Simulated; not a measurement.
**Nudged elastic band of CH₆BFO (part 1 of 2)**

The run: nudged elastic band of CH₆BFO. Method and program: RKS PBE0/def2-mTZVP.

The run did not end well. One setting was made poor on purpose. It belongs to a series of runs on one base structure; here: band between the two ends.

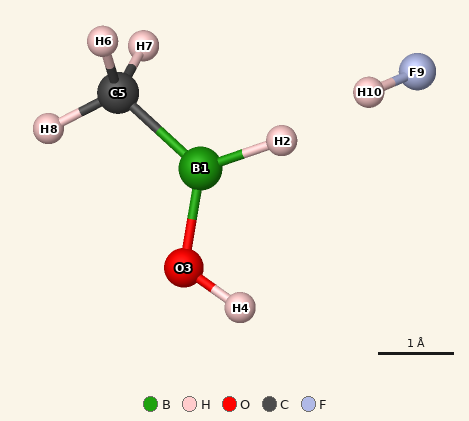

**Figure 1.** The input geometry (ball-and-stick view, seen at a tilt; atoms are numbered from 1 in the order of the input).

Input:
```yaml
crystal:
  periodic: [false, false, false]
  atoms:
    - { symbol: B, position_ang: [-0.049063, -0.29697, -0.303984] }
    - { symbol: H, position_ang: [0.140251, -0.073311, 0.876941] }
    - { symbol: O, position_ang: [1.012028, -0.684152, -1.045639] }
    - { symbol: H, position_ang: [1.839313, -0.728461, -0.553924] }
    - { symbol: C, position_ang: [-1.463342, -0.16509, -0.933524] }
    - { symbol: H, position_ang: [-2.183717, -0.795305, -0.399019] }
    - { symbol: H, position_ang: [-1.8393, 0.859349, -0.825166] }
    - { symbol: H, position_ang: [-1.48846, -0.430074, -1.992356] }
    - { symbol: F, position_ang: [0.232106, 2.319891, 1.859236] }
    - { symbol: H, position_ang: [0.150685, 1.444422, 1.547234] }
basis:
  gaussian: { orbitals: def2-mTZVP }
hamiltonian:
  xc: pbe0
neb:
  order_check: false
  images: 5
  f_tol: 0.05
  max_iterations: 10
  final_atoms:
    - { symbol: B, position_ang: [0.23542598, 0.34661951, -0.73690008] }
    - { symbol: H, position_ang: [-0.46591181, 0.72493519, 2.95562851] }
    - { symbol: O, position_ang: [1.33465292, -0.43499555, -0.86842911] }
    - { symbol: H, position_ang: [1.12944747, -1.33559479, -1.13646898] }
    - { symbol: C, position_ang: [-1.24702309, -0.09904862, -0.97814128] }
    - { symbol: H, position_ang: [-1.35978931, -1.13285204, -1.31318746] }
    - { symbol: H, position_ang: [-1.83022479, 0.01989493, -0.05864075] }
    - { symbol: H, position_ang: [-1.72501108, 0.54838605, -1.72053634] }
    - { symbol: F, position_ang: [0.48062193, 1.60630524, -0.36478477] }
    - { symbol: H, position_ang: [-0.20168723, 1.20664909, 2.45125925] }
  initial_path:
    images:
      - { positions_ang: [[-0.049063, -0.29697, -0.303984], [0.140251, -0.073311, 0.876941], [1.012028, -0.684152, -1.045639], [1.839313, -0.728461, -0.553924], [-1.463342, -0.16509, -0.933524], [-2.183717, -0.795305, -0.399019], [-1.8393, 0.859349, -0.825166], [-1.48846, -0.430074, -1.992356], [0.232106, 2.319891, 1.859236], [0.150685, 1.444422, 1.547234]] }
      - { positions_ang: [[-0.03317333, -0.19645096, -0.20050607], [0.097255, -0.01426496, 1.09902626], [1.07923458, -0.47769004, -0.93228307], [1.72418485, -0.82909391, -0.63619983], [-1.43998449, -0.11666717, -0.88308387], [-2.11222372, -0.8376913, -0.42917395], [-1.88554218, 0.86936529, -0.72679616], [-1.39217459, -0.30116563, -1.95319977], [0.18964349, 2.06932551, 1.37831818], [0.12328138, 1.28463219, 1.51369729]] }
      - { positions_ang: [[-0.01728365, -0.09593191, -0.09702813], [0.054259, 0.04478107, 1.32111151], [1.14644116, -0.27122808, -0.81892715], [1.6090567, -0.92972683, -0.71847567], [-1.41662698, -0.06824434, -0.83264374], [-2.04073043, -0.88007761, -0.45932889], [-1.93178436, 0.87938158, -0.62842632], [-1.29588918, -0.17225726, -1.91404355], [0.14718097, 1.81876001, 0.89740036], [0.09587777, 1.12484237, 1.48016058]] }
      - { positions_ang: [[-0.00139398, 0.00458713, 0.0064498], [0.011263, 0.10382711, 1.54319677], [1.21364775, -0.06476612, -0.70557122], [1.49392854, -1.03035974, -0.8007515], [-1.39326946, -0.01982152, -0.78220362], [-1.96923715, -0.92246391, -0.48948384], [-1.97802654, 0.88939786, -0.53005648], [-1.19960377, -0.04334889, -1.87488732], [0.10471846, 1.56819452, 0.41648255], [0.06847415, 0.96505256, 1.44662386]] }
      - { positions_ang: [[0.07754601, 0.11859792, -0.24133349], [-0.14779527, 0.31086314, 2.01400735], [1.2539828, -0.18817593, -0.75985718], [1.37243485, -1.13210476, -0.91265733], [-1.34452067, -0.04623055, -0.84751617], [-1.76608787, -0.99259329, -0.76405171], [-1.92875929, 0.59956355, -0.3729179], [-1.37473954, 0.15389609, -1.823437], [0.23001961, 1.58089809, 0.15606011], [-0.02157964, 1.04558474, 1.78150233]] }
      - { positions_ang: [[0.15648599, 0.23260871, -0.48911679], [-0.30685354, 0.51789917, 2.48481793], [1.29431786, -0.31158574, -0.81414314], [1.25094116, -1.23384977, -1.02456316], [-1.29577188, -0.07263958, -0.91282872], [-1.56293859, -1.06272267, -1.03861958], [-1.87949204, 0.30972924, -0.21577933], [-1.54987531, 0.35114107, -1.77198667], [0.35532077, 1.59360166, -0.10436233], [-0.11163344, 1.12611691, 2.11638079]] }
      - { positions_ang: [[0.23542598, 0.34661951, -0.73690008], [-0.46591181, 0.72493519, 2.95562851], [1.33465292, -0.43499555, -0.86842911], [1.12944747, -1.33559479, -1.13646898], [-1.24702309, -0.09904862, -0.97814128], [-1.35978931, -1.13285204, -1.31318746], [-1.83022479, 0.01989493, -0.05864075], [-1.72501108, 0.54838605, -1.72053634], [0.48062193, 1.60630524, -0.36478477], [-0.20168723, 1.20664909, 2.45125925]] }
```

Command:
```bash
dft run input.yaml --threads 2 --pin off --max-ram 3072MiB --backend cpu --events-out ev --progress --plain --runs-dir out
```

Output:
```
Engine: dft, aarch64-unknown-linux-gnu
Functional definition: PBE0
  parameter a = 0.25
  parameter kappa = 0.804
  parameter beta = 0.06672455060314922
  exchange = (1 - a)*pbe_x(kappa = kappa, mu = beta*pi^2/3) + a*exact_x
  correlation = pbe_c(beta = beta)
1001 factors; integrals over basis functions are off by at most 6.7e-4 eV
mean field evaluation 1: about -6562.7818 eV, gradient 7.0e1 eV
mean field evaluation 2: about -6555.7502 eV, gradient 9.4e1 eV
mean field evaluation 4: about -6571.5871 eV, gradient 3.5e0 eV
mean field evaluation 8: about -6571.6581 eV, gradient 2.9e-1 eV
mean field evaluation 16: about -6571.6583 eV, gradient 8.1e-6 eV
mean field -6571.65827603 eV, -241.5039872140 hartree, gradient 8.1e-6 eV, S^2 0.000000; 0 other end points of the search recorded, 0 dependent functions left out
the calculation of the forces begins
reference -6571.65830544 eV, -241.5039882948 hartree; 17, 17 occupied and 82, 82 virtual orbitals, 1001 factors
998 factors; integrals over basis functions are off by at most 1.7e-3 eV
mean field evaluation 32: about -6572.9745 eV, gradient 9.1e-6 eV
mean field -6572.97451733 eV, -241.5523581899 hartree, gradient 9.1e-6 eV, S^2 0.000000; 0 other end points of the search recorded, 0 dependent functions left out
[... from here on the field's lines of each further geometry are left out, up to the last ...]
NEB iter   1: max|band force component| = 1.406e1 eV/Å  barrier→ = 2.6242 eV  barrier← = 3.9404 eV  Δτ_max = 0.2000 Å  (183 SCF iters)
NEB iter   2: max|band force component| = 3.975e0 eV/Å  barrier→ = 1.2564 eV  barrier← = 2.5727 eV  Δτ_max = 0.2000 Å  (145 SCF iters)
NEB iter   3: max|band force component| = 1.639e0 eV/Å  barrier→ = 0.9122 eV  barrier← = 2.2284 eV  Δτ_max = 0.1875 Å  (141 SCF iters)
NEB iter   4: max|band force component| = 1.680e0 eV/Å  barrier→ = 0.7328 eV  barrier← = 2.0491 eV  Δτ_max = 0.1001 Å  (145 SCF iters)
NEB iter   5: max|band force component| = 1.520e0 eV/Å  barrier→ = 0.6070 eV  barrier← = 1.9232 eV  Δτ_max = 0.1000 Å  (144 SCF iters)
NEB iter   6: max|band force component| = 1.059e0 eV/Å  barrier→ = 0.5310 eV  barrier← = 1.8473 eV  Δτ_max = 0.1017 Å  (146 SCF iters)
NEB iter   7: max|band force component| = 9.025e-1 eV/Å  barrier→ = 0.4487 eV  barrier← = 1.7649 eV  Δτ_max = 0.1904 Å  (146 SCF iters)
NEB iter   8: max|band force component| = 1.255e0 eV/Å  barrier→ = 0.3296 eV  barrier← = 1.6459 eV  Δτ_max = 0.1990 Å  (138 SCF iters)
NEB iter   9: max|band force component| = 6.101e-1 eV/Å  barrier→ = 0.2753 eV  barrier← = 1.5916 eV  Δτ_max = 0.2000 Å  (143 SCF iters)
the calculation of the forces begins
reference -6572.86096346 eV, -241.5481851619 hartree; 17, 17 occupied and 82, 82 virtual orbitals, 1001 factors
these checks for a lower state are left out or cut short: starts, cluster_reference, orbital_swaps, neighbouring_geometries, increment
998 factors; integrals over basis functions are off by at most 1.7e-3 eV
mean field -6572.96804528 eV, -241.5521203465 hartree, gradient 1.5e-5 eV, S^2 0.000000; 0 other end points of the search recorded, 0 dependent functions left out
the calculation of the forces begins
reference -6572.96807693 eV, -241.5521215095 hartree; 17, 17 occupied and 82, 82 virtual orbitals, 998 factors
NEB iter  10: max|band force component| = 7.782e-1 eV/Å  barrier→ = 0.2222 eV  barrier← = 1.5385 eV  Δτ_max = 0.1015 Å  (144 SCF iters)
```

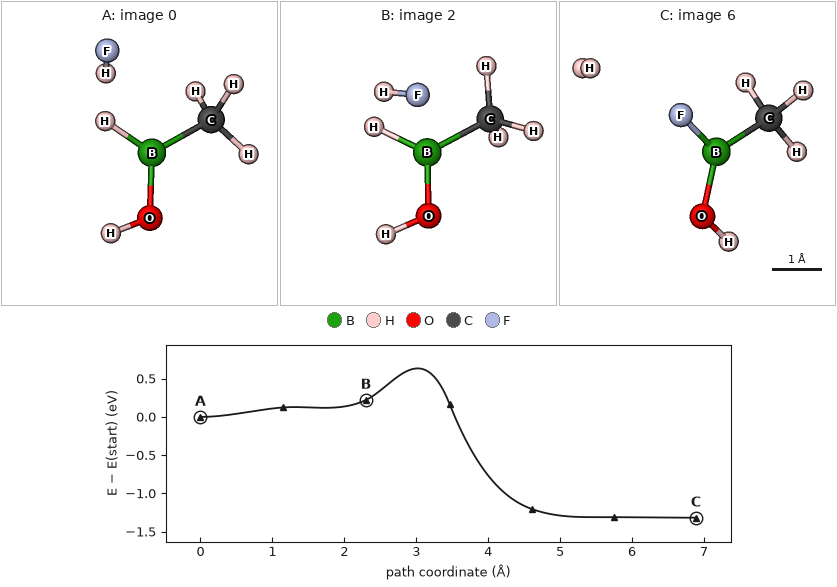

**Figure 2.** Images of the last band (counted from 0; ball-and-stick, seen at a tilt) above the energy along the path; the line is a cubic interpolation that uses the forces. The highest image is number 2, 0.222 eV above the start and 1.538 eV above the end; the end lies 1.316 eV below the start. The path is 6.89 Å long. The band had not converged after 10 iterations.

Run time: a run of the PBE0/def2-mTZVP path search behind this (10 atoms in its input) lasted 4.5 min of wall time on 2 threads of Intel Xeon Platinum 8259CL (Skylake/Cascade Lake), with a peak memory of 0.2 GiB. The host was shared with other jobs. The program was a development build.
